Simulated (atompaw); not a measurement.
# Gadolinium: generating and testing a PAW (atompaw) potential

Aim: build the potential from the settings below, then test how well it stands in for the atom: scattering, ghost states and the plane-wave cutoff that it needs.

The numbers are computed with atompaw 4.2.0.5 (PBE, scalar-relativistic, spin-unpolarised reference atom).

**1. Starting point**

Typed settings, in words:

```json
{
 "element": "gadolinium (Gd, Z = 64)",
 "type": "PAW",
 "frozen core": "[Kr] 4d10",
 "valence charge": "18",
 "reference configuration": "4f7 5s2 5p6 5d1 6s2 6p0",
 "partial waves": "5s (bound): rc 2.15 bohr; 6s (bound): rc 1.95 bohr; 5p (bound): rc 1.65 bohr; 6p (bound, empty): rc 3.00 bohr; 5d (bound): rc 3.00 bohr; 5d channel at 0.45 Ry: rc 3.00 bohr; 4f (bound): rc 1.35 bohr; 4f channel at -0.2 Ry: rc 1.35 bohr",
 "local potential": "bessel scheme, radius 2.20 bohr",
 "core correction": "smooth core density matched at 2.30 bohr",
 "augmentation charge": "sinc compensation charge, radius 2.35 bohr; PAW radius 3.00 bohr; waves and projectors: custom rrkj gramschmidtortho"
}
```

An earlier all-electron run gives the scale for the radii.

All-electron outer shells of the reference configuration (PBE, scalar-relativistic, ld1.x):

```json
{"shell": "4p", "level (eV)": "-276.39", "outermost node (bohr)": "0.29", "outermost maximum (bohr)": "0.54"}
{"shell": "4d", "level (eV)": "-147.72", "outermost node (bohr)": "0.27", "outermost maximum (bohr)": "0.56"}
{"shell": "5s", "level (eV)": "-49.74", "outermost node (bohr)": "0.65", "outermost maximum (bohr)": "1.20"}
{"shell": "5p", "level (eV)": "-27.26", "outermost node (bohr)": "0.70", "outermost maximum (bohr)": "1.35"}
{"shell": "4f", "level (eV)": "-8.70", "outermost node (bohr)": "–", "outermost maximum (bohr)": "0.56"}
{"shell": "6s", "level (eV)": "-4.13", "outermost node (bohr)": "1.60", "outermost maximum (bohr)": "3.37"}
{"shell": "5d", "level (eV)": "-2.53", "outermost node (bohr)": "0.79", "outermost maximum (bohr)": "1.95"}
{"shell": "6p", "level (eV)": "-1.33", "outermost node (bohr)": "1.93", "outermost maximum (bohr)": "4.55"}
```

**2. Generation**

Contents of Gd.input:

```
Gd 64
GGA-PBE scalarrelativistic loggrid 2001 logderivrange -6 5 276
6 6 5 4 0 0
6 1 0
5 2 1
4 3 7
0 0 0
c
c
c
c
v
v
c
c
c
v
v
c
c
v
v
3
3.00 2.35 2.20 2.30
n
n
y
0.45
n
y
-0.2
n
custom rrkj gramschmidtortho sinc
bessel
2.15
1.95
1.65
3.00
3.00
3.00
1.35
1.35
PWSCFOUT
UPFDX 0.0125d0 UPFXMIN -7.d0 UPFZMESH 64.d0
END
```

Launch:

```sh
$ atompaw < Gd.input > Gd.log
```

What the program wrote to the file Gd (summary file):

```text
 Completed calculations for Gd (AE)

 Exchange-correlation type: GGA, Perdew-Burke-Ernzerhof

 Radial integration grid is logarithmic 
 r0 =   1.0575335E-04 h =   6.7682145E-03   n =      2001 rmax =   8.0000000E+01

 Scalar relativistic calculation

 AEatom converged in  39 iterations
   nz     =  64.00
   delta  =       3.919645414717E-17

 All Electron Orbital energies:         
  n  l      occupancy      energy
  1  0      2.0000000E+00 -3.6826467E+03
  2  0      2.0000000E+00 -6.0805217E+02
  3  0      2.0000000E+00 -1.3480097E+02
  4  0      2.0000000E+00 -2.7153185E+01
  5  0      2.0000000E+00 -3.6558803E+00
  6  0      2.0000000E+00 -3.0325986E-01
  2  1      6.0000000E+00 -5.4106294E+02
  3  1      6.0000000E+00 -1.1405194E+02
  4  1      6.0000000E+00 -2.0314484E+01
  5  1      6.0000000E+00 -2.0039072E+00
  6  1      0.0000000E+00 -9.7960893E-02
  3  2      1.0000000E+01 -8.6676968E+01
  4  2      1.0000000E+01 -1.0857058E+01
  5  2      1.0000000E+00 -1.8617180E-01
  4  3      7.0000000E+00 -6.3920448E-01

 Total energy
   Total                    :   -22542.23965848426815

 ---
 Completed calculations for Gd (SC)

 Exchange-correlation type: GGA, Perdew-Burke-Ernzerhof

 Radial integration grid is logarithmic 
 r0 =   1.0575335E-04 h =   6.7682145E-03   n =      2001 rmax =   8.0000000E+01

 Scalar relativistic calculation

 SCatom converged in   4 iterations
   nz     =  64.00
   delta  =       5.314361410172E-15

 Valence Electron Orbital energies:         
  n  l      occupancy      energy
   5  0      2.0000000E+00 -3.6558803E+00
   6  0      2.0000000E+00 -3.0325986E-01
   5  1      6.0000000E+00 -2.0039072E+00
   6  1      0.0000000E+00 -9.7960895E-02
   5  2      1.0000000E+00 -1.8617180E-01
   4  3      7.0000000E+00 -6.3920448E-01

 Total energy
   Total                    :   -22542.23965848020453
   Valence                  :     -682.95509505332780

 PAW parameters: 
       lmax =            3
         rc =    3.0023901880053487     
        irc =         1516
   rc_shape =    2.3531227138187689     
    rc_vloc =    2.2140568406952923     
    rc_core =    2.3058230749002382     
   Vloc: truncated form - Vps(r)=A.sin(qr)/r for r<rc
   Projector type: RRKJ pseudization + Gram-Schmidt ortho.
   Sinc^2 compensation charge shape zeroed at   2.3531E+00

 Number of basis functions     8
 No.   n  nodes  l      Energy         Cp coeff         Occ
  1    5    4    0   -0.3655880E+01  0.1000000E+01  0.2000000E+01
  2    6    5    0   -0.3032599E+00 -0.1605896E+02  0.2000000E+01
  3    5    3    1   -0.2003907E+01  0.1000000E+01  0.6000000E+01
  4    6    4    1   -0.9796090E-01  0.1237402E+01  0.0000000E+00
  5    5    2    2   -0.1861718E+00  0.1000000E+01  0.1000000E+01
  6  999    3    2    0.4500000E+00  0.9555382E-01  0.0000000E+00
  7    4    0    3   -0.6392045E+00  0.1000000E+01  0.7000000E+01
  8  999    1    3   -0.2000000E+00  0.1625397E-01  0.0000000E+00

 Eigenvalues of overlap operator (in the basis of projectors):
    1        6.67426297E-04
    2        1.12608458E-01
    3        4.48514654E-01
    4        1.56534443E+00
    5        3.46461882E+00
    6        2.41545123E+01
    7        4.11017612E+02
    8        7.50580162E+02

 Orbital leakage outside PAW augmentation regions
   orb  is_core?  %out_of_sphere
   1 0    T           0.00
   2 0    T           0.00
   3 0    T           0.00
   4 0    T           0.00
   5 0    F           0.28
   6 0    F          75.42
   2 1    T           0.00
   3 1    T           0.00
   4 1    T           0.00
   5 1    F           1.77
   6 1    F          93.22
   3 2    T           0.00
   4 2    T           0.00
   5 2    F          36.72
   4 3    F           0.43

 Summary of PAW energies
   Total valence energy     :   -682.94760608882086
   Smooth energy            :     79.97414875493742
   One center               :   -762.92175484375832
   Smooth kinetic           :     71.92460280526447
   Vloc energy              :     20.66096117512294
   Smooth exch-corr         :    -19.10087891934365
   One-center xc            :   -477.92107032003474
```

It took 9.9 s on 1 thread of Intel Xeon 6975P-C, shared host.

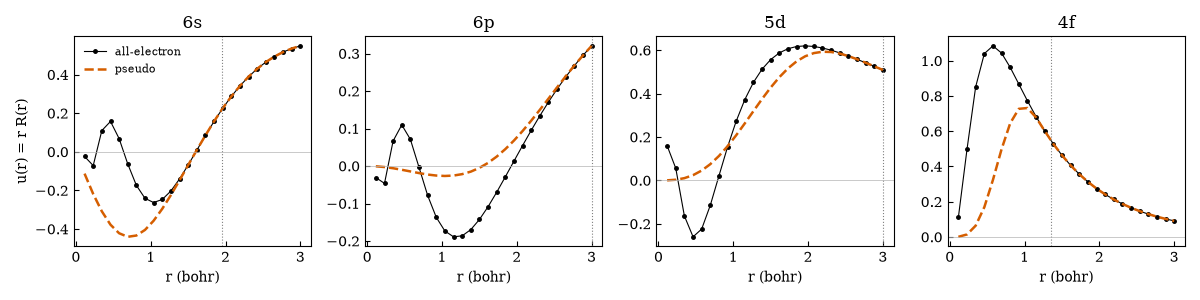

All-electron and pseudo partial waves (6s, 6p, 5d, 4f), with the matching radii dotted. The curves join 26 sampled radii, too few to resolve the innermost nodes.

**3. Does it scatter like the atom?**

Taken from the files of the generation run. The phase is arctan(r·u′/u) with u = r·R, unwrapped, with energies in Ry. A pole is an energy at which the radial function vanishes at the test radius. The pseudo phase is shifted by a multiple of π to meet the all-electron one at the reference energy. Levels narrower than the energy grid can be missing from the poles. The last column is the largest difference on the grid between −1 and +1 Ry.

| channel | radius (bohr) | reference (Ry) | poles AE | poles PS | window around the reference with phases within 0.05 rad (Ry) | largest difference near zero (rad) |
| --- | --- | --- | --- | --- | --- | --- |
| s | 3.00 | -0.30 | -3.62, 2.13 | -3.62, 2.13 | the whole range | 0.000 |
| p | 3.00 | -0.10 | -1.89, 3.39 | -1.89, 2.62 | below 0.7 | 0.092 |
| d | 3.00 | -0.19 | 0.47 | 0.47 | the whole range | 0.000 |
| f | 3.00 | -0.64 | -0.61, 3.16 | -0.61, 3.22 | below 4.6 | 0.002 |

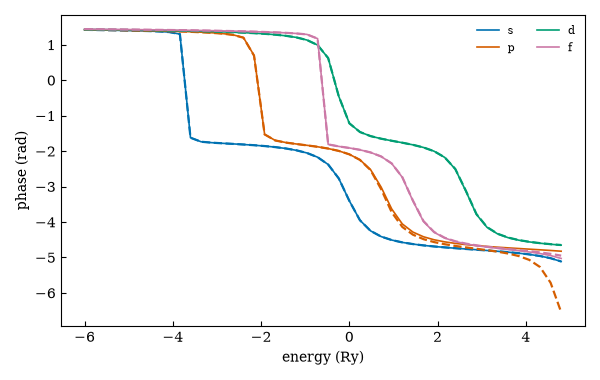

Phases by channel: all-electron solid, pseudo dashed.

**4. Plane-wave convergence, by spherical Bessel functions**

A separate test, outside the generator: the pseudo-atom's Hamiltonian at the reference potential is diagonalised in spherical Bessel functions j_l(qr) that vanish at 20 bohr, with q² up to the cutoff.

All-electron valence levels (Ry): 5s -3.6559, 6s -0.3033, 5p -2.0039, 6p -0.0980, 5d -0.1862, 4f -0.6392. The lowest levels of each channel (Ry) by cutoff; the last column sums, over occupied levels, occupation times the distance from the level at 400 Ry. A positive value at high cutoff is not a bound level.

```
cutoff (Ry)     s #1     s #2     p #1     p #2     d #1     f #1  Σ f·Δε (mRy)
          8  -3.6367  -0.2930  -1.4532  -0.0979  -0.1805   0.0957        8512.5
         21  -3.6557  -0.3030  -1.9988  -0.0979  -0.1862   0.0957        5175.0
         40  -3.6559  -0.3033  -2.0037  -0.0979  -0.1862  -0.1681        3298.8
         70  -3.6559  -0.3033  -2.0038  -0.0979  -0.1862  -0.6348          30.6
        100  -3.6559  -0.3033  -2.0039  -0.0979  -0.1862  -0.6383           6.4
        110  -3.6559  -0.3033  -2.0039  -0.0979  -0.1862  -0.6388           3.1
        160  -3.6559  -0.3033  -2.0039  -0.0979  -0.1862  -0.6391           0.7
        200  -3.6559  -0.3033  -2.0039  -0.0979  -0.1862  -0.6391           0.2
        400  -3.6559  -0.3033  -2.0039  -0.0979  -0.1862  -0.6392           0.0
```

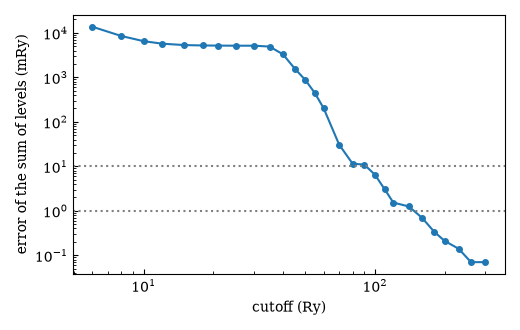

Occupation-weighted error of the valence levels against the cutoff; the dotted lines mark 10 and 1 mRy.

The sum stays within 10 mRy from 100 Ry and within 1 mRy from 160 Ry. The sum leaves out empty levels, which can need more. Ghost test: no level below the all-electron spectrum of its channel (s, p, d, f tested).

**5. Summary of results**

| quantity | value |
| --- | --- |
| cutoffs for 10 and 1 mRy, occupied levels | 100 Ry and 160 Ry |
| bound ghosts | none found |
| largest phase difference near zero energy, channels read | 0.092 rad |
| lowest eigenvalue of the overlap (Bessel basis) | 0.082 (s) |
| share of valence orbitals outside the PAW sphere | 5s 0 %, 6s 75 %, 5p 2 %, 6p 93 %, 5d 37 %, 4f 0 % |
| UPF file | written |

By its cutoff, 100 Ry for the looser tolerance, it is hard. The slowest occupied level is 4f: taken alone it needs 100 Ry to come within 1 mRy, against 30 Ry for 5p. It is free of bound ghosts as far as tested. Of the channels read, p scatters worst near zero energy, by up to 0.09 rad. These are tests on the free atom; a crystal test is still owed.
